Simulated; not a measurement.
# Interface layers in Ti/MgO/Ti, part 6 of 6

The clean Ti/MgO/Ti junction against two with a changed interface. Both electrodes are Ti hcp(0001); the barrier is MgO rock salt(111) (O and O faces). In the first transport cell, after relaxation, the nearest pair of electrode and barrier is Ti–O at 1.82 Å, along the normal, at the lower face and Ti–O at 1.81 Å, along the normal, at the upper one. Added layers are forced onto the same net, whatever their own spacing. All share a net of side 2.93 Å, which strains the lower electrode by +0.0 % and the barrier by -2.5 %, against typed lattice constants near PBE's. The first steps treat the bulk electrodes alone.

PBE DFT, plane waves, PAW files (the session's first sound run).

So far, transmission at the Fermi level (a spin, zone mean): step 4 (T(E) of the junction, inserted clean, atomic planes in the barrier 7) 8.8e-5; step 5 (conductance, inserted clean, atomic planes in the barrier 7) 1.3e-4; step 7 (T(E) of the junction, inserted 1 monolayer of Ag at the left face, gap between …) 5.3e-5; step 8 (conductance on a fine mesh, inserted 1 monolayer of Ag at the left face, gap …) 6.6e-5.

### 9. Relaxing the interfaces, 16 atoms, inserted 1 monolayer of Mg at the left face

This step: PBE DFT, plane waves, PAW files.

System of this step: Ti/1 monolayer of Mg/MgO/Ti. The cell holds 16 atoms: 8 Ti, 4 Mg and 4 O. Its edges and angles: a = 2.930 Å, b = 2.930 Å, c = 44.420 Å, α = 90.0°, β = 90.0°, γ = 120.0°. Vacuum lies along c.

The new interface needs a relaxation of its own, since bond lengths at the faces set the dipole and the overlap. A short slab in vacuum serves: only the barrier and the layers next to it are taken over, and later cells can add or drop layers in the barrier's middle. The dipole correction removes the field that unlike faces would set up across the vacuum.

Contents of input.yaml:

```yaml
crystal:
  lattice:
    - [2.93, 0.0, 0.0]
    - [-1.465, 2.5374544331, 0.0]
    - [0.0, 0.0, 44.4200590449]
  atoms:
    - { symbol: Ti, position: [0.0, 0.0, 0.1800988151] }
    - { symbol: Ti, position: [0.33333333, 0.66666667, 0.2324400332] }
    - { symbol: Ti, position: [0.0, 0.0, 0.2847812514] }
    - { symbol: Ti, position: [0.33333333, 0.66666667, 0.3371224695] }
    - { symbol: Mg, position: [0.66666667, 0.33333333, 0.3945266125] }
    - { symbol: O, position: [0.66666667, 0.33333333, 0.4422527985] }
    - { symbol: Mg, position: [0.0, 0.0, 0.4703563317] }
    - { symbol: O, position: [0.33333333, 0.66666667, 0.4984598649] }
    - { symbol: Mg, position: [0.66666667, 0.33333333, 0.5265633981] }
    - { symbol: O, position: [0.0, 0.0, 0.5546669313] }
    - { symbol: Mg, position: [0.33333333, 0.66666667, 0.5827704645] }
    - { symbol: O, position: [0.66666667, 0.33333333, 0.6108739977] }
    - { symbol: Ti, position: [0.66666667, 0.33333333, 0.6628775305] }
    - { symbol: Ti, position: [0.33333333, 0.66666667, 0.7152187486] }
    - { symbol: Ti, position: [0.66666667, 0.33333333, 0.7675599668] }
    - { symbol: Ti, position: [0.33333333, 0.66666667, 0.8199011849] }
kpoints:
  mp_grid: { grid: [12, 12, 1] }
scf:
  occupations: { method: fermi_dirac, width: 0.1 }
  max_iter: 150
hamiltonian:
  xc: pbe
efield:
  axis: 3
  dipole_correction: true
relax:
  f_tol: 0.04
  max_steps: 60
output:
  forces: true
```

On the command line:

```console
$ dft run input.yaml --threads 4 --pin off --max-ram 12288MiB --backend cpu --events-out ev --progress --plain --runs-dir out
```

Numbers of over 12 decimals in the logs are rounded to 6 here.

The log of the run:

```text
[...]
Crystal: 16 atoms, lattice volume = 330.252 Å³
Basis set: ecut = 420 eV, 6401 PW (Γ), exchange–correlation on 40×40×600 points (8 copies of the dense FFT grid, shifted against one another)
Bands: 96, of which v1, the nominal top of the filled ones, is band 80 counted from 1 (79 counted from 0)
Symmetry: 6 space group operations
[...]
- { symbol: O, position: [2.894914134585371e-19, 5.789828269170736e-19, 0.555561] }
    - { symbol: Mg, position: [0.333333, 0.666667, 0.581275] }
    - { symbol: O, position: [0.666667, 0.333333, 0.609392] }
    - { symbol: Ti, position: [0.666667, 0.333333, 0.649373] }
    - { symbol: Ti, position: [0.333333, 0.666667, 0.701848] }
    - { symbol: Ti, position: [0.666667, 0.333333, 0.755791] }
    - { symbol: Ti, position: [0.333333, 0.666667, 0.804863] }
[key lines of the parts left out:]
SCF converged after 6 iterations
Free energy (F): -29969.611255 eV
Fermi energy:    6.343838 eV
Dipole field:    D = -0.000233 V/Å  (p = -0.000426 e·Å, saw-weighted, corrected)
Work function:   Φ+ = 4.4051 eV   Φ− = 4.3947 eV
```

Wall time 91 s (4 threads of Arm Neoverse V2, shared host); peak memory 1.2 GiB; 6 min of CPU time.

The steps of the relaxation:

```
step  energy less that of the first step (eV)  largest force component (eV/Å)
   1                                   0.0000                          3.7896
   2                                  -1.2934                          3.1956
   3                                  -1.7788                          3.2372
   4                                  -2.1881                          0.3649
   5                                  -2.3234                          0.2182
   6                                  -2.3765                          0.2972
   7                                  -2.3878                          0.0341
   8                                  -2.3878                          0.0337
```

Forces are held to the 6 operations that the run works with; a distortion that breaks them can't arise in this run.

The atoms that moved most (Å):

```
atom     dx     dy      dz  length
Ti16  0.000  0.000  -0.668   0.668
Ti13  0.000  0.000  -0.600   0.600
Ti14  0.000  0.000  -0.594   0.594
 Ti1  0.000  0.000   0.586   0.586
Ti15  0.000  0.000  -0.523   0.523
 Ti3  0.000  0.000   0.517   0.517
 Ti4  0.000  0.000   0.442   0.442
 Ti2  0.000  0.000   0.439   0.439
```

The largest force component on a free atom ends at 0.034 eV/Å. At one or more of this run's solves the program warned of density in the dipole ramp over its bound, where dipole, forces and levels can be off.

### 10. T(E) of the junction, inserted 1 monolayer of Mg at the left face, gap between the electrodes 13.43 Å

This step: PBE DFT, plane waves, PAW files; ballistic transmission by layer matching between semi-infinite leads.

System of this step: Ti/1 monolayer of Mg/MgO/Ti. The cell holds 30 atoms: 22 Ti, 4 Mg and 4 O. Its edges and angles: a = 2.930 Å, b = 2.930 Å, c = 74.011 Å, α = 90.0°, β = 90.0°, γ = 120.0°. Regions: left electrode, 11 atoms (11 Ti); barrier, 8 atoms (4 Mg and 4 O); right electrode, 11 atoms (11 Ti). Vacuum lies along c.

A wide window again for the changed junction, to set beside the clean one.

Contents of input.yaml:

```yaml
crystal:
  lattice:
    - [2.93, 0.0, 0.0]
    - [-1.465, 2.5374544331, 0.0]
    - [0.0, 0.0, 74.0113037962]
  atoms:
    - { symbol: Ti, position: [0.33333333, 0.66666667, 0.0945801471] }
    - { symbol: Ti, position: [0.0, 0.0, 0.1261084196] }
    - { symbol: Ti, position: [0.33333333, 0.66666667, 0.1576366921] }
    - { symbol: Ti, position: [0.0, 0.0, 0.1891649646] }
    - { symbol: Ti, position: [0.33333333, 0.66666667, 0.2206932371] }
    - { symbol: Ti, position: [0.0, 0.0, 0.2522215096] }
    - { symbol: Ti, position: [0.33333333, 0.66666667, 0.2837497821] }
    - { symbol: Ti, position: [0.0, 0.0, 0.3152780546] }
    - { symbol: Ti, position: [0.33333333, 0.66666667, 0.3468063271] }
    - { symbol: Ti, position: [0.0, 0.0, 0.3783345996] }
    - { symbol: Ti, position: [0.33333333, 0.66666667, 0.4087389265] }
    - { symbol: Mg, position: [0.66666667, 0.33333333, 0.4429460195] }
    - { symbol: O, position: [0.66666667, 0.33333333, 0.4676602889] }
    - { symbol: Mg, position: [0.0, 0.0, 0.4820060122] }
    - { symbol: O, position: [0.33333333, 0.66666667, 0.5002808401] }
    - { symbol: Mg, position: [0.66666667, 0.33333333, 0.5156321587] }
    - { symbol: O, position: [0.0, 0.0, 0.53386667] }
    - { symbol: Mg, position: [0.33333333, 0.66666667, 0.5492996161] }
    - { symbol: O, position: [0.66666667, 0.33333333, 0.5661751798] }
    - { symbol: Ti, position: [0.66666667, 0.33333333, 0.5901711937] }
    - { symbol: Ti, position: [0.33333333, 0.66666667, 0.6216654004] }
    - { symbol: Ti, position: [0.66666667, 0.33333333, 0.6531936729] }
    - { symbol: Ti, position: [0.33333333, 0.66666667, 0.6847219454] }
    - { symbol: Ti, position: [0.66666667, 0.33333333, 0.7162502179] }
    - { symbol: Ti, position: [0.33333333, 0.66666667, 0.7477784904] }
    - { symbol: Ti, position: [0.66666667, 0.33333333, 0.7793067629] }
    - { symbol: Ti, position: [0.33333333, 0.66666667, 0.8108350354] }
    - { symbol: Ti, position: [0.66666667, 0.33333333, 0.8423633079] }
    - { symbol: Ti, position: [0.33333333, 0.66666667, 0.8738915804] }
    - { symbol: Ti, position: [0.66666667, 0.33333333, 0.9054198529] }
kpoints:
  mp_grid: { grid: [12, 12, 1] }
scf:
  occupations: { method: fermi_dirac, width: 0.1 }
  max_iter: 150
hamiltonian:
  xc: pbe
output:
  transmission:
    kmesh: [18, 18]
    e_range: [-3, 3]
    de: 0.1
    leads: [[4, 6], [24, 26]]
  dos: { projected: true, e_range: [-6, 5], de: 0.05 }
  write_potential: true
  write_density: true
  volumetric_format: npy
```

The log of the run:

```text
[...]
Crystal: 30 atoms, lattice volume = 550.255 Å³
Basis set: ecut = 420 eV, 10651 PW (Γ)
Bands: 197, of which v1, the nominal top of the filled ones, is band 164 counted from 1 (163 counted from 0)
Symmetry: 6 space group operations
[...]
k-points: 19 of 144 (time reversal used)
[...]
--- Transmission ---
  basis      : 61 plane waves across, 56 finite elements along
  points     : 37, standing for a mesh of 18 x 18
[...]
channels       : 5.925926e-1 a spin
[...]
slowest decay  : 0.0284 /Å at (0.2222, 0.2222)
[...]
channels       : 5.925926e-1 a spin
[...]
slowest decay  : 0.0302 /Å at (0.2222, 0.2222)
  junction   : crystal 0 to crystal 1, 18.20 to 51.15 Å
    transmission   : 1.382803e-5 a spin
[...]
[key lines of the parts left out:]
SCF converged after 13 iterations
Free energy (F): -64965.113760 eV
Fermi energy:    9.889792 eV
```

It took 3.2 min on 4 threads; peak memory 3.6 GiB; 12 min of CPU time.

At the Fermi level the transmission is 1.4e-5, as a zone mean for one spin on this coarse mesh. In the worse lead the potential repeats within 53 meV, which the program flags as too much for a lead, so G carries that doubt.

### 11. Conductance on a fine mesh, inserted 1 monolayer of Mg at the left face, gap between the electrodes 13.43 Å

The conductance of the changed junction, on the mesh and energies of the first conductance run.

Changes to input.yaml since step 10:

```diff
@@ -45,9 +45,5 @@
   transmission:
-    kmesh: [18, 18]
-    e_range: [-3, 3]
-    de: 0.1
+    kmesh: [36, 36]
+    e_range: [-0.26, 0.27]
+    de: 0.0375
     leads: [[4, 6], [24, 26]]
-  dos: { projected: true, e_range: [-6, 5], de: 0.05 }
-  write_potential: true
-  write_density: true
-  volumetric_format: npy
```

The log of the run:

```text
[...]
Crystal: 30 atoms, lattice volume = 550.255 Å³
Basis set: ecut = 420 eV, 10651 PW (Γ)
Bands: 197, of which v1, the nominal top of the filled ones, is band 164 counted from 1 (163 counted from 0)
Symmetry: 6 space group operations
[...]
k-points: 19 of 144 (time reversal used)
[...]
channels       : 6.481481e-1 a spin
[...]
slowest decay  : 0.0082 /Å at (0.1389, 0.0833)
[...]
filled         : 35.3 meV under the level at which it is neutral
    channels       : 6.666667e-1 a spin
[...]
slowest decay  : 0.0241 /Å at (0.2222, 0.2222)
  junction   : crystal 0 to crystal 1, 18.20 to 51.15 Å
    transmission   : 1.573205e-5 a spin
[...]
resistance     : 6.1145e1 Ω µm² beyond half of each lead's own
[key lines of the parts left out:]
SCF converged after 13 iterations
Free energy (F): -64965.113760 eV
Fermi energy:    9.889792 eV
```

Wall time 4.2 min (4 threads); peak memory 3.1 GiB; 15 min of CPU time.

G = 1.6e10 S/m² (1/G = 61.1 Ω µm²), 0.13 times the clean junction. The largest error estimate is 57 %, from the leads' potential steps. In the worse lead the potential repeats within 53 meV, which the program flags as too much for a lead, so G carries that doubt.

### 12. The runs side by side

This step: Conductance with and without an inserted layer.

No new run: the results side by side.

Ladder, by row:

```
                             level        run  G (S/m²)  resistance beyond half of each lead's own (Ω µm²)  core seconds
                             clean  converged   1.25e11                                              8.029         797.6
1 monolayer of Ag at the left face  converged   1.72e11                                              5.816          1005
1 monolayer of Mg at the left face  converged   1.64e10                                              61.15         904.7
```

### 13. A check of the settings

This step: PBE DFT, plane waves, PAW files; ballistic transmission by layer matching between semi-infinite leads; changed: output.transmission.kpoints = null, output.transmission.kmesh = [1, 1].

System of this step: Ti/MgO/Ti. The cell holds 29 atoms: 22 Ti, 4 O and 3 Mg. Its edges and angles: a = 2.930 Å, b = 2.930 Å, c = 71.569 Å, α = 90.0°, β = 90.0°, γ = 120.0°. Regions: left electrode, 11 atoms (11 Ti); barrier, 7 atoms (4 O and 3 Mg); right electrode, 11 atoms (11 Ti). Vacuum lies along c.

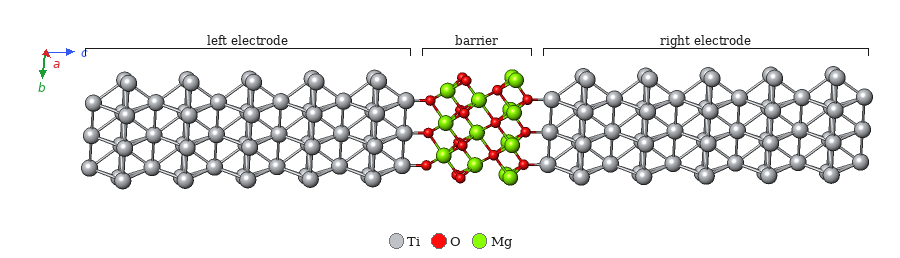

The cell of this step (titanium light grey, oxygen red, magnesium green). 1×3×1 cells are drawn. Some periodic images of atoms are drawn too.

This run repeats an earlier one, its twin (the spectrum run, 7 atomic planes between the electrodes, clean), with one setting changed (output.transmission.kmesh; files written aside). The setting was drawn as a possible misstep, on purpose. Where the input is shown as a difference, that is against the step before, not the twin.

Contents of input.yaml:

```yaml
crystal:
  lattice:
    - [2.93, 0.0, 0.0]
    - [-1.465, 2.5374544331, 0.0]
    - [0.0, 0.0, 71.5692673854]
  atoms:
    - { symbol: Ti, position: [0.33333333, 0.66666667, 0.0978073446] }
    - { symbol: Ti, position: [0.0, 0.0, 0.1304114028] }
    - { symbol: Ti, position: [0.33333333, 0.66666667, 0.1630154609] }
    - { symbol: Ti, position: [0.0, 0.0, 0.195619519] }
    - { symbol: Ti, position: [0.33333333, 0.66666667, 0.2282235772] }
    - { symbol: Ti, position: [0.0, 0.0, 0.2608276353] }
    - { symbol: Ti, position: [0.33333333, 0.66666667, 0.2934316934] }
    - { symbol: Ti, position: [0.0, 0.0, 0.3260357516] }
    - { symbol: Ti, position: [0.33333333, 0.66666667, 0.3586398097] }
    - { symbol: Ti, position: [0.0, 0.0, 0.3912438678] }
    - { symbol: Ti, position: [0.33333333, 0.66666667, 0.4239357581] }
    - { symbol: O, position: [0.33333333, 0.66666667, 0.4493007747] }
    - { symbol: Mg, position: [0.66666667, 0.33333333, 0.4653705552] }
    - { symbol: O, position: [0.0, 0.0, 0.4827130861] }
    - { symbol: Mg, position: [0.33333333, 0.66666667, 0.5000151632] }
    - { symbol: O, position: [0.66666667, 0.33333333, 0.5173196679] }
    - { symbol: Mg, position: [0.0, 0.0, 0.5346615751] }
    - { symbol: O, position: [0.33333333, 0.66666667, 0.5507251838] }
    - { symbol: Ti, position: [0.33333333, 0.66666667, 0.5760796222] }
    - { symbol: Ti, position: [0.0, 0.0, 0.6087561322] }
    - { symbol: Ti, position: [0.33333333, 0.66666667, 0.6413601903] }
    - { symbol: Ti, position: [0.0, 0.0, 0.6739642484] }
    - { symbol: Ti, position: [0.33333333, 0.66666667, 0.7065683066] }
    - { symbol: Ti, position: [0.0, 0.0, 0.7391723647] }
    - { symbol: Ti, position: [0.33333333, 0.66666667, 0.7717764228] }
    - { symbol: Ti, position: [0.0, 0.0, 0.804380481] }
    - { symbol: Ti, position: [0.33333333, 0.66666667, 0.8369845391] }
    - { symbol: Ti, position: [0.0, 0.0, 0.8695885972] }
    - { symbol: Ti, position: [0.33333333, 0.66666667, 0.9021926554] }
kpoints:
  mp_grid: { grid: [12, 12, 1] }
scf:
  occupations: { method: fermi_dirac, width: 0.1 }
  max_iter: 150
hamiltonian:
  xc: pbe
output:
  transmission:
    kmesh: [1, 1]
    e_range: [-2, 3]
    de: 0.1
    leads: [[4, 6], [23, 25]]
  dos: { projected: true, e_range: [-6, 5], de: 0.05 }
  write_potential: true
  write_density: true
  volumetric_format: npy
```

The log of the run:

```text
[...]
Crystal: 29 atoms, lattice volume = 532.099 Å³
Basis set: ecut = 420 eV, 10271 PW (Γ)
Bands: 191, of which v1, the nominal top of the filled ones, is band 159 counted from 1 (158 counted from 0)
Symmetry: 6 space group operations
[...]
k-points: 19 of 144 (time reversal used)
[...]
SCF iter   1: F=—  HF=-63042.546343 eV  |F-HF|=—  |Δ(HF+E_count)|=         —  Δρ=1.90e-2  dr2=2.26e2  ethr=1.77e-3  ⟨swp⟩=9.0  Hψ=15460  notcnv=0
[...]
SCF iter  10: F=-63042.175017 eV  HF=-63042.175017 eV  |F-HF|=2.40e-8  |Δ(HF+E_count)|=   4.49e-8  Δρ=1.70e-6  dr2=3.57e-8  ethr=3.14e-11  ⟨swp⟩=3.1  Hψ=7363  notcnv=0
SCF 1 converged in 10 iterations: F = -63042.175017 eV  dr2 = 3.57e-8
[...]
transmission: 12 of 53 steps passed
transmission: 16 of 53 steps passed
[...]
transmission: 53 of 53 steps passed
[...]
SCF converged after 10 iterations
Free energy (F): -63042.175017 eV
[...]
Internal energy: -63041.222391 eV  (E = F + TS)
E sigma→0 (E₀):  -63041.698704 eV
Entropy (-TS):   -0.952627 eV (-32.849 meV/atom)
Fermi energy:    10.172208 eV
[...]
--- Band table (eV; the first three rows and the last of 19) ---
  k-point 0: bands = [... 155 lower, 10.7645, 10.7771, 10.7779, 10.8376, 10.8383, 10.8383, 10.8384, 10.8384, ... 28 higher]
  k-point 1: bands = [... 155 lower, 10.6148, 10.6467, 10.6468, 10.6589, 10.6590, 10.6938, 10.6943, 10.7415, ... 28 higher]
  k-point 2: bands = [... 155 lower, 10.2371, 10.2766, 10.2772, 10.3799, 10.3802, 10.4864, 10.4912, 10.5458, ... 28 higher]
  k-point 18: bands = [... 155 lower, 9.4911, 9.7329, 9.7355, 9.9396, 9.9437, 10.0092, 10.0100, 10.0350, ... 28 higher]
--- Transmission ---
  basis      : 61 plane waves across, 53 finite elements along
  points     : 1, standing for a mesh of 1 x 1
[...]
channels       : 2.000000e0 a spin
[...]
channels       : 2.000000e0 a spin
[...]
junction   : crystal 0 to crystal 1, 19.14 to 51.04 Å
    transmission   : 2.486972e-4 a spin
[...]
```

Run time: 1.9 min. Hardware: 4 threads; peak memory 3.4 GiB.

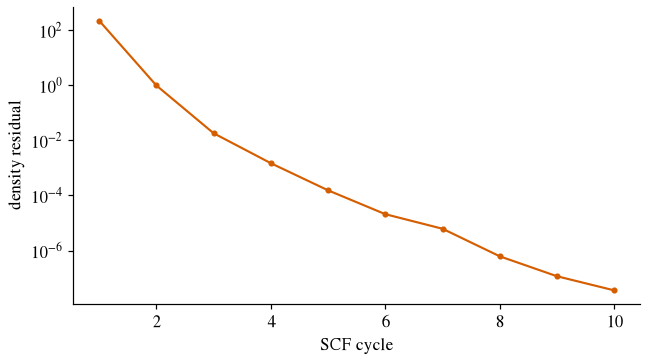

Residual by cycle in this run.

The run finished. A setting was moved off its sound value on purpose, so it serves as a test and not as the result.

The fault put into the input: one point across the current (output.transmission.kmesh = [1, 1]).

The transmission at the Fermi level, both spins, is 5.0e-4 against 1.8e-4 in the twin: a factor of 2.8, at 0.65 times the CPU time.

Side by side:

```
                                           quantity  this run  sound run  difference
transmission at the Fermi level (a spin, zone mean)  2.487e-4   8.753e-5      1.6e-4
                         channels of the lower lead         2    0.59259        1.41
                         channels of the upper lead         2    0.59259        1.41
```

The two runs differ clearly in the channels of the lower lead: 2 against 0.593.

### 14. Results

```yaml
conductance_clean: 1.2e11 S/m²
conductance_1_monolayer_of_ag_at_the_left_face: 1.7e11 S/m²
conductance_1_monolayer_of_mg_at_the_left_face: 1.6e10 S/m²
```

In words: With 1 monolayer of Ag at the left face the conductance is 1.4 times that of the clean junction, a change inside the error estimates. With 1 monolayer of Mg at the left face the conductance is 0.13 times that of the clean junction. For band edges and narrow resonances between the energies solved the program's estimate reaches 40 %, so such features can't be ruled out. The program's largest other error estimate on these conductances is 57 %, from the leads' potential steps, in the run that gave 1.6e10 S/m². In 1 of these 3 runs a lead's potential steps by more than 25 meV, which the program flags as too much. No spin-orbit coupling, phonons, disorder or image charges enter; the interfaces are ordered, one cell wide and lattice-matched by strain. Semilocal gaps are too small, which can bring a band edge of the barrier nearer to the Fermi level than it is.

[Logs are printed without paths, hosts, clocks, repeated set-up lines and the standing remarks that a program may print on its own settings, such as how far it seeks lower states.]

[Hosts, paths, dates, database ids (printed as entryN), source tags and the programs' standing remarks are cut or masked in the printed files.]
